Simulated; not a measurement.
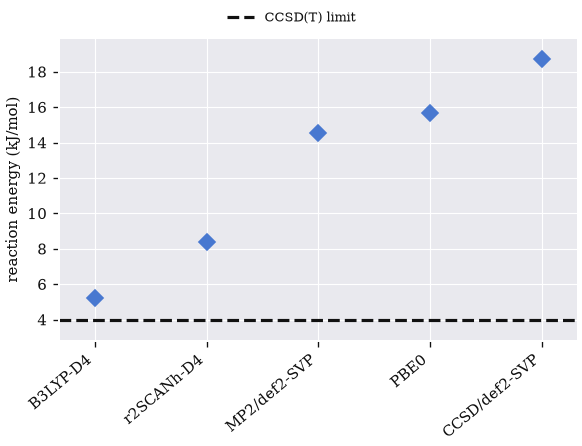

Electronic reaction energy of SiSbNH₅OCl (N[Si](O)(Cl)[SbH2]) + C₄H₁₁N (CCN(C)C) → C₂H₈NSb (C[N](C)[SbH2]) + C₂H₈ClNOSi (CC[Si](N)(O)Cl) (SMILES in brackets) at several levels (functionals in def2-TZVPP unless a basis is named), isolated molecules at PBE0-D4 triple-zeta geometries, minima by their frequencies, no zero-point or thermal terms. The line is frozen-core CCSD(T) at the basis limit (MP2 extrapolated from triple and quadruple zeta, plus CCSD(T) less MP2 in a smaller set). No dispersion term is added to PBE0. The distance of MP2/def2-SVP and CCSD/def2-SVP to the limit includes basis error. Core potentials past Kr.

Q: What do zero-point energy and temperature add?

A: Zero-point change −5.6 kJ/mol; at 298.15 K and 1 bar the CCSD(T) limit plus thermal terms gives an enthalpy of reaction of −0.6 and a free energy of −3.1 kJ/mol (harmonic PBE0-D4 modes, ideal gas).

Q: Which level comes closest to the line (CCSD(T) limit), and which misses most?

A: Closest B3LYP-D4 (5.2 kJ/mol), against 4.0 kJ/mol; farthest CCSD/def2-SVP (18.7 kJ/mol).

Known limits of this run: outer-core shells are correlated without core-valence functions, which makes the correlated values less sure; spin-orbit coupling is left out, and with Sb it can shift these values; one conformer of each flexible molecule.
